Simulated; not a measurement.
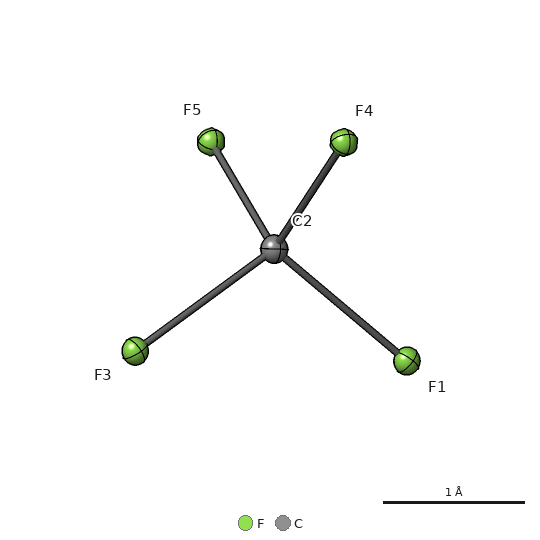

Displacement ellipsoids at the 50 % level, enlarged 2 times, from the internal vibrations of the free molecule (harmonic, no overall translation or rotation; no half-axis is drawn under 0.075 Å). Vibrations computed with RKS PBE0-D4/def2-TZVP. Temperature: 400 K.

Give the displacement parameters, one line for each set of equivalent atoms.

```tsv
atom	U_eq (Å²)	rms amplitudes (Å)
F1, F3, F4, F5	0.0010	0.032, 0.032, 0.032
C2	0.0011	0.033, 0.033, 0.033
```

The PBE0-D4/def2-TZVP vibrational analysis behind this (5 atoms in its input) needed 17 s (wall time) on one NVIDIA H100 GPU, with 3 threads (processor not recorded). The GPU was shared, and the program was a development build.
